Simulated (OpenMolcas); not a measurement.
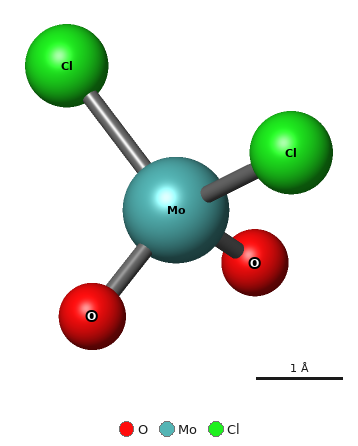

*The structure as given in the input (ball-and-stick view, seen at a tilt). Sticks mark near contacts.*

Bond lengths as drawn: Cl–Mo 2.24 Å and Mo–O 1.66 Å.

**Geometry relaxation of MoCl$_{2}$O$_{2}$ (part 1 of 2)**

The run: geometry relaxation of MoCl$_{2}$O$_{2}$, SMILES O=[Mo](=O)(Cl)Cl. Method and program: CASSCF/ANO-RCC-VDZ, DKH2 (OpenMolcas 26.06).

The run did not end well. The geometry comes from this level: PBE0-D4/def2-TZVP.

### Input file
```
* Cl2MoO2 CASSCF

&GATEWAY
 Coord = coord.xyz
 Basis = ANO-RCC-VDZ
 Group = NoSym
 RICD
>>> COPY $CurrDir/step2.RasOrb $Project.RasOrb
>>> EXPORT MOLCAS_MAXITER=40
>>> Do While

&SEWARD

&RASSCF
 FileOrb = $Project.RasOrb
 Spin = 1
 Nactel = 2 0 0
 Inactive = 45
 Ras2 = 5
 OrbListing = Nothing

&SLAPAF
>>> EndDo
```

### File coord.xyz
```
5

O      0.160790    -0.193810     1.710330
Mo     0.067390    -0.061640     0.055230
O      1.227030    -1.074450    -0.573270
Cl    -1.960190    -0.720580    -0.637400
Cl     0.504990     2.050480    -0.554890
```

Machine: 1 thread of Intel Xeon (Granite Rapids), 64 GiB of memory available, shared host.

Command:
```bash
export MOLCAS_MEM=1860
pymolcas step3.input > step3.log
```

### What the program printed
```
--- Start Module: gateway ---

                                              &GATEWAY

                       available to each process: 1.9 GB of memory, 1 thread

++    Symmetry information:
      ---------------------

                    Character Table for C1

                             E
                    a        1  x, y, xy, Rz, z, xz, Ry, yz, Rx, I
--

++    Basis set information:
      ----------------------

      Basis set label: O.ANO-RCC...3S2P.

      Electronic valence basis set:
      ------------------
      Associated Effective Charge   8.000000 au
      Associated Actual Charge      8.000000 au
      Nuclear Model: Point charge

      Shell  nPrim  nBasis  Cartesian Spherical Contaminant
         s      14       3        X
         p       9       2        X

      Basis set label: MO.ANO-RCC...6S5P3D.

      Electronic valence basis set:
      ------------------
      Associated Effective Charge  42.000000 au
      Associated Actual Charge     42.000000 au
      Nuclear Model: Point charge

      Shell  nPrim  nBasis  Cartesian Spherical Contaminant
         s      21       6        X
         p      18       5        X
         d      13       3                 X

      Basis set label: O.ANO-RCC...3S2P.

      Electronic valence basis set:
      ------------------
      Associated Effective Charge   8.000000 au
      Associated Actual Charge      8.000000 au
      Nuclear Model: Point charge

      Shell  nPrim  nBasis  Cartesian Spherical Contaminant
         s      14       3        X
         p       9       2        X

      Basis set label: CL.ANO-RCC...4S3P.

      Electronic valence basis set:
      ------------------
      Associated Effective Charge  17.000000 au
      Associated Actual Charge     17.000000 au
      Nuclear Model: Point charge

      Shell  nPrim  nBasis  Cartesian Spherical Contaminant
         s      17       4        X
         p      12       3        X
--

++    Molecular structure info:
      -------------------------

                    ************************************************
                    **** Cartesian Coordinates / bohr, angstrom ****
                    ************************************************

     Center  Label                x              y              z                     x              y              z
        1      O1               0.303849      -0.366248       3.232055              0.160790      -0.193810       1.710330
        2      MO2              0.127349      -0.116483       0.104370              0.067390      -0.061640       0.055230
        3      O3               2.318751      -2.030416      -1.083323              1.227030      -1.074450      -0.573270
        4      CL4             -3.704222      -1.361699      -1.204511             -1.960190      -0.720580      -0.637400
        5      CL5              0.954293       3.874846      -1.048590              0.504990       2.050480      -0.554890

                    ***************************************
                    *    InterNuclear Distances / bohr    *
                    ***************************************

               1 O1            2 MO2           3 O3            4 CL4           5 CL5
    1 O1       0.000000
    2 MO2      3.142603        0.000000
    3 O3       5.044975        3.142610        0.000000
    4 CL4      6.061244        4.236115        6.061194        0.000000
    5 CL5      6.060848        4.236019        6.060946        7.010526        0.000000

                    *******************************************
                    *    InterNuclear Distances / angstrom    *
                    *******************************************

               1 O1            2 MO2           3 O3            4 CL4           5 CL5
    1 O1       0.000000
    2 MO2      1.662994        0.000000
    3 O3       2.669686        1.662998        0.000000
    4 CL4      3.207472        2.241655        3.207446        0.000000
    5 CL5      3.207263        2.241605        3.207315        3.709810        0.000000
--

            Nuclear Potential Energy            694.60332581 au

--- Stop Module: gateway /rc=_RC_ALL_IS_WELL_ ---
--- Module gateway spent 4 seconds ---

>>> COPY step2.RasOrb step3.RasOrb

>>> EXPORT MOLCAS_MAXITER = 40

--- Start Module: seward ---

                                              &SEWARD

                       available to each process: 1.9 GB of memory, 1 thread

               SEWARD will generate:
                  Multipole Moment integrals up to order  2
                  Kinetic Energy integrals
                  Nuclear Attraction integrals (point charge)
                  One-Electron Hamiltonian integrals
                  Velocity integrals
                  Relativistic Douglas-Kroll-Hess integrals:
                    - Parametrization         : EXP
                    - DKH order of Hamiltonian: 2
                    - DKH order of Properties : 0
                         - multipole moment operators
                         - electric potential operators
                         - contact operators
                  Orbital angular momentum around ( -0.2089   0.1909  -0.1711 )
                  Velocity quadrupole around ( -0.2089   0.1909  -0.1711 )
                  Atomic mean-field integrals
                  RI decomposed two-electron repulsion integrals stored Cholesky style
                   - acCD auxiliary basis
                   - CD Threshold:   1.00E-04

                   Integrals are discarded if absolute value <: 1.00E-14
                   Integral cutoff threshold is set to       <: 1.00E-16

            Nuclear Potential Energy            694.60332581 au

      Basis set specifications :
      Symmetry species         a
      Basis functions           80

--- Stop Module: seward /rc=_RC_ALL_IS_WELL_ ---
--- Module seward spent 2 seconds ---

--- Start Module: rasscf ---

                                              &RASSCF

                       available to each process: 1.9 GB of memory, 1 thread

      Header of the ONEINT file:
      --------------------------

      OrdInt status: non-squared

      Cartesian coordinates in angstrom:
      -----------------------------------------------------
      No.  Label        X            Y            Z
      -----------------------------------------------------
       1   O1         0.16079000  -0.19381000   1.71033000
       2   MO2        0.06739000  -0.06164000   0.05523000
       3   O3         1.22703000  -1.07445000  -0.57327000
       4   CL4       -1.96019000  -0.72058000  -0.63740000
       5   CL5        0.50499000   2.05048000  -0.55489000
      -----------------------------------------------------
      Nuclear repulsion energy =  694.60332581

++    Wave function specifications:
      -----------------------------

      Number of closed shell electrons          90
      Number of electrons in active shells       2
      Max number of holes in RAS1 space          0
      Max nr of electrons in RAS3 space          0
      Number of inactive orbitals               45
      Number of active orbitals                  5
      Number of secondary orbitals              30
      Spin quantum number                      0.0
      State symmetry                             1
--

++    Orbital specifications:
      -----------------------

      Symmetry species                           1
                                                 a
      Frozen orbitals                            0
      Inactive orbitals                         45
      Active orbitals                            5
      RAS1 orbitals                              0
      RAS2 orbitals                              5
      RAS3 orbitals                              0
      Secondary orbitals                        30
      Deleted orbitals                           0
      Number of basis functions                 80
--

++    CI expansion specifications:
      ----------------------------

      Number of CSFs                            15
      Number of spin combinations               15
      Number of determinants                    25
      Number of root(s) required                 1
      Root chosen for geometry opt.              1
      CI root used                               1

      highest root included in the CI            1
      max. size of the explicit Hamiltonian     15
--

++    Optimization specifications:
      ----------------------------

      RASSCF algorithm: LK RI/DF
      Maximum number of macro iterations       200
      Maximum number of SX iterations          100
      Threshold for RASSCF energy            1.000E-08
      Threshold for max MO rotation          1.000E-01
      Threshold for max BLB element          1.000E-04
      Level shift parameter                  5.000E-01
      Make Quasi-Newton update
--

      The MO-coefficients are taken from the file:
      step3.RasOrb
      Title: RASSCF average (pseudo-natural) orbitals

      Total molecular charge    0.00

      ************************************************************************************************************************
      *                                            Wave function control section                                             *
      ************************************************************************************************************************

                                         RASSCF iterations: Energy and convergence statistics
                                         ----------------------------------------------------

          iter iter root      energy       change     param      element    value   shift minimum  type update hh:mm:ss
 Nr of preliminary CI iterations:   1
      Total energies have been shifted. Add                -5000.00 au
        1   1   35    1  -117.25881177    0.00E+00   3.67E-01*  35  47 1  9.09E-02*  0.08   0.00    SX    NO    0:00:00
        2   1  101    1  -117.30508526   -4.63E-02* -2.87E-01*  39  48 1  8.81E-02*  0.00   0.00    SX    NO    0:00:00
        3   1  101    1  -117.29435749    1.07E-02* -8.19E-02   39  48 1 -1.15E-01*  0.03   0.00    SX    NO    0:00:00
        4   1  101    1  -117.26285094    3.15E-02*  1.03E-01*  39  48 1  1.65E-01*  0.00   0.00    SX    NO    0:00:00
        5   1  101    1  -117.23410896    2.87E-02*  5.29E-02   39  48 1 -1.94E-01*  0.07   0.45    SX   YES    0:00:00
        6   1   75    1  -117.32614395   -9.20E-02* -8.41E-02   39  48 1 -9.55E-03*  0.00   1.03    QN   YES    0:00:00
        7   1   71    1  -117.32670631   -5.62E-04* -1.32E-01*  39  65 1 -6.09E-03*  0.00   1.58    QN   YES    0:00:00
        8   1   59    1  -117.32694554   -2.39E-04* -1.67E-01*  39  48 1  2.54E-03*  0.00   1.38    QN   YES    0:00:00
        9   1   55    1  -117.32710924   -1.64E-04* -2.59E-01*  39  48 1  2.64E-03*  0.00   2.50    QN   YES    0:00:00
       10   1   50    1  -117.32732874   -2.19E-04* -2.51E-01*  39  65 1  3.48E-03*  0.00   2.28    QN   YES    0:00:00
       11   1   50    1  -117.32755503   -2.26E-04* -2.56E-01*  39  65 1  4.94E-03*  0.00   2.44    QN   YES    0:00:00
       12   1   54    1  -117.32781531   -2.60E-04*  2.45E-01*  39  65 1  6.16E-03*  0.00   2.02    QN   YES    0:00:00
       13   1   62    1  -117.32804194   -2.27E-04*  1.37E-01*  39  65 1  6.96E-03*  0.00   1.35    QN   YES    0:00:00
       14   1   69    1  -117.32821277   -1.71E-04*  1.39E-01*  39  65 1  5.59E-03*  0.00   2.23    QN   YES    0:00:00
       15   1   81    1  -117.32846174   -2.49E-04*  8.17E-02   41  59 1 -3.75E-03*  0.00   2.50    SX   YES    0:00:00
       16   1   73    1  -117.32921799   -7.56E-04*  1.77E-01*  46  74 1  2.44E-03*  0.00   2.50    QN   YES    0:00:00
       17   1   73    1  -117.33046296   -1.24E-03*  1.98E-01*  38  48 1 -4.10E-03*  0.00   1.06    QN   YES    0:00:00
       18   1   76    1  -117.33068157   -2.19E-04* -3.70E-02   38  48 1 -5.13E-03*  0.00   0.99    QN   YES    0:00:00
       19   1   81    1  -117.33090959   -2.28E-04*  4.39E-02   38  48 1 -6.27E-03*  0.00   1.74    QN   YES    0:00:00
       20   1   81    1  -117.33114935   -2.40E-04*  3.90E-02   38  48 1 -8.05E-03*  0.00   1.64    QN   YES    0:00:00
       21   1   82    1  -117.33132901   -1.80E-04*  6.27E-02   38  48 1 -8.66E-03*  0.00   1.89    QN   YES    0:00:00
       22   1   83    1  -117.33150530   -1.76E-04* -6.66E-02   38  48 1 -8.75E-03*  0.00   1.65    QN   YES    0:00:00
       23   1   85    1  -117.33158898   -8.37E-05* -3.78E-02   36  50 1 -8.39E-03*  0.00   1.31    QN   YES    0:00:00
       24   1   84    1  -117.33158032    8.66E-06* -4.44E-02   36  50 1 -9.06E-03*  0.00   0.22    SX   YES    0:00:00
       25   1   84    1  -117.33242413   -8.44E-04*  1.02E-01*  41  47 1  3.64E-03*  0.00   2.11    QN   YES    0:00:00
       26   1   85    1  -117.33321255   -7.88E-04* -1.25E-01*  33  49 1  2.15E-03*  0.00   2.06    QN   YES    0:00:00
       27   1   83    1  -117.33366847   -4.56E-04* -8.33E-02   43  48 1  1.88E-03*  0.00   2.18    LS   YES    0:00:00
       28   1   89    1  -117.33384660   -1.78E-04* -6.62E-02   35  49 1 -2.34E-03*  0.00   1.93    QN   YES    0:00:00
       29   1   87    1  -117.33400042   -1.54E-04* -1.01E-01*  36  50 1  3.20E-03*  0.00   1.91    QN   YES    0:00:00
       30   1   87    1  -117.33411147   -1.11E-04*  7.00E-02   36  50 1  2.90E-03*  0.00   1.71    QN   YES    0:00:00
       31   1   80    1  -117.33418114   -6.97E-05* -5.29E-02   42  50 1 -2.97E-03*  0.00   1.52    QN   YES    0:00:00
       32   1   79    1  -117.33421555   -3.44E-05*  4.54E-02   42  50 1 -2.20E-03*  0.00   1.68    QN   YES    0:00:00
       33   1   78    1  -117.33423376   -1.82E-05* -3.32E-02   39  48 1 -9.67E-04*  0.00   1.43    QN   YES    0:00:00
       34   1   78    1  -117.33424120   -7.44E-06*  2.58E-02   39  48 1 -8.06E-04*  0.00   1.15    QN   YES    0:00:00
       35   1   77    1  -117.33424425   -3.04E-06*  1.82E-02   39  48 1 -8.69E-04*  0.00   1.22    QN   YES    0:00:00
       36   1   77    1  -117.33424549   -1.24E-06*  1.48E-02   39  48 1 -1.03E-03*  0.00   1.22    QN   YES    0:00:00
       37   1   77    1  -117.33424565   -1.64E-07*  2.58E-03   39  48 1 -1.11E-03*  0.00   0.74    QN   YES    0:00:00
       38   1   77    1  -117.33424551    1.43E-07* -1.47E-02   39  48 1 -1.10E-03*  0.00  -0.50    SX   YES    0:00:00
       39   1   74    1  -117.33425476   -9.26E-06* -1.64E-02   39  48 1 -4.82E-04*  0.00   2.20    LS   YES    0:00:00
       40   1   71    1  -117.33425874   -3.97E-06*  3.32E-02   32  80 1 -2.21E-04*  0.00   1.09    QN   YES    0:00:00
       41   1   68    1  -117.33426181   -3.07E-06*  2.33E-02   39  50 1 -2.10E-04*  0.00   1.42    QN   YES    0:00:00
       42   1   58    1  -117.33426308   -1.28E-06*  1.05E-02   43  48 1 -1.84E-04*  0.00   1.59    QN   YES    0:00:00
       43   1   54    1  -117.33426371   -6.30E-07* -6.59E-03   43  48 1 -1.58E-04*  0.00   1.37    QN   YES    0:00:00
       44   1   54    1  -117.33426398   -2.70E-07* -1.15E-02   36  50 1 -1.25E-04*  0.00   1.46    QN   YES    0:00:00
       45   1   51    1  -117.33426417   -1.82E-07*  8.70E-03   36  50 1 -1.33E-04*  0.00   1.48    QN   YES    0:00:00
       46   1   51    1  -117.33426428   -1.16E-07*  7.36E-03   36  50 1 -1.08E-04*  0.00   1.62    QN   YES    0:00:00
```

Cost: the OpenMolcas run behind this (5 atoms in its input) lasted 45 s of wall time on one thread of Intel Xeon 6975P-C (Granite Rapids). The machine was shared, so the time is rough.
